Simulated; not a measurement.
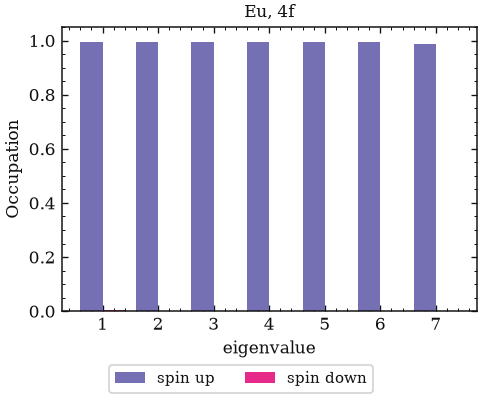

Eigenvalues of the local occupation matrix of the f shell (Löwdin-orthogonalised atomic projectors).

Calculation on EuFe₂As₂, space group I4/mmm (No. 139), 5 atoms in the cell, ThCr2Si2 type; a = 6.31 Å, b = 6.31 Å, c = 6.31 Å, α = 143.40°, β = 143.40°, γ = 52.73°.

DFT PBE+U, scalar-relativistic, plane waves, PAW, Ueff = 6 eV on Eu f, spin-polarised, 5×5×5 k mesh.

Q: What configuration do these occupations show?

A: Counting eigenvalues over 0.6 as filled, Eu has 7 filled f states (f⁷), 7 up and 0 down; the eigenvalues sum to 7.0.

The k mesh is coarse for this system. Spin-orbit coupling is left out, which matters for Eu. Open shells can settle in several states, and this one need not be the lowest.

The PBE+U single point behind this (5 atoms in its input) took 21 s (wall time) on 4 threads of AMD EPYC 7R43 (Zen 3), with a peak memory of 0.65 GiB. The host was shared, and the program was a development build.
